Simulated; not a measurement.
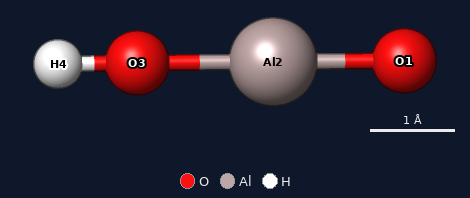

The input geometry (ball-and-stick view, seen on its broad side; atoms are numbered from 1 in the order of the input). Sticks mark near contacts. Bond lengths as drawn: Al–O 1.57 to 1.63 Å and H–O 0.95 Å.

**Run report: AlHO$_{2}$, single-point calculation**

AlHO$_{2}$, multiplicity 3, computed with r2SCAN/STO-3G, UKS.

The run did not end well. The geometry is that of the parent species in another charge or spin state. The geometry comes from this level: GFN2-xTB.

### Log
```
Functional definition: r2SCAN
  name "r2SCAN"
  parameter k0 = 0.174
  parameter k1 = 0.065
  parameter a1 = 4.9479
  exchange = r2scan_x(k0 = k0, k1 = k1, a1 = a1)
  correlation = r2scan_c
342 factors; integrals over basis functions are off by at most 1.7e-8 eV
mean field evaluation 1: about -10560.4038 eV, gradient 1.8e1 eV
mean field evaluation 2: about -10552.5762 eV, gradient 4.1e1 eV
mean field evaluation 4: about -10562.5506 eV, gradient 7.9e0 eV
mean field evaluation 8: about -10563.0221 eV, gradient 2.0e-1 eV
mean field evaluation 16: about -10563.0224 eV, gradient 1.4e-5 eV
mean field evaluation 32: about -10563.0224 eV, gradient 9.3e-5 eV
mean field evaluation 64: about -10563.0224 eV, gradient 3.1e-6 eV
mean field evaluation 96: about -10563.0222 eV, gradient 1.1e-1 eV
mean field evaluation 128: about -10563.0224 eV, gradient 1.3e-2 eV
mean field evaluation 160: about -10563.0224 eV, gradient 1.3e-5 eV
```

This output came from the following input.

### Input file
```yaml
basis:
  gaussian:
    orbitals: STO-3G
crystal:
  periodic: [false, false, false]
  atoms:
    - {symbol: O, position_ang: [-1.605830, -1.403740, -0.651200]}
    - {symbol: Al, position_ang: [-0.474020, -0.415070, -0.191330]}
    - {symbol: O, position_ang: [0.698750, 0.609040, 0.285100]}
    - {symbol: H, position_ang: [1.381100, 1.209770, 0.557430]}
magnetization:
  spin_polarized: true
  initial_magnetization: 2
hamiltonian:
  xc: {name: r2SCAN}
accuracy: high
```

Launched with:
```bash
dft run input.yaml --threads 1 --pin off --max-ram 2610MiB --events-out events.jsonl --progress --plain --runs-dir runs
```

### Outcome

```json
{"quantity": "outcome", "value": "stopped at the time limit"}
{"quantity": "hardware", "value": "1 thread of Intel Xeon (Granite Rapids), 64 GiB of memory available, shared host"}
{"quantity": "wall time", "value": "77 s"}
{"quantity": "peak memory", "value": "0.23 GiB"}
```

### Diagnosis

The run was cut off by its time limit, so the output is incomplete.
